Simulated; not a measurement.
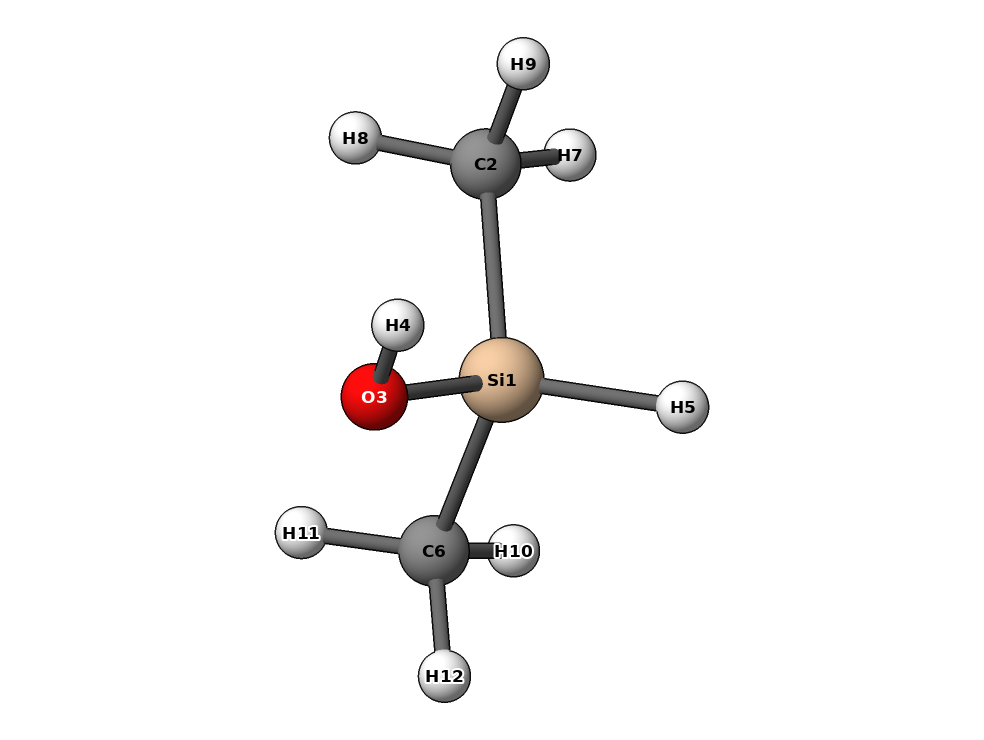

The questions are on Mulliken charges. The geometry was computed by an optimisation with PBE0-D4/def2-TZVP. Properties computed with RKS PBE0-D4/def2-TZVP.

List the Mulliken charges.

| atom | value (e) |
| --- | --- |
| Si1 | 0.47 |
| C2 | −0.50 |
| O3 | −0.53 |
| H4 | 0.31 |
| H5 | −0.07 |
| C6 | −0.49 |
| H7 | 0.13 |
| H8 | 0.14 |
| H9 | 0.13 |
| H10 | 0.13 |
| H11 | 0.14 |
| H12 | 0.14 |

Mulliken values depend strongly on the basis set and can even reverse the polarity of a bond.

A run of the PBE0-D4/def2-TZVP calculation behind this (12 atoms in its input) took 48 s of wall time on 4 threads of Arm Neoverse V1. The host was shared, so the time is rough. The program was a development build.
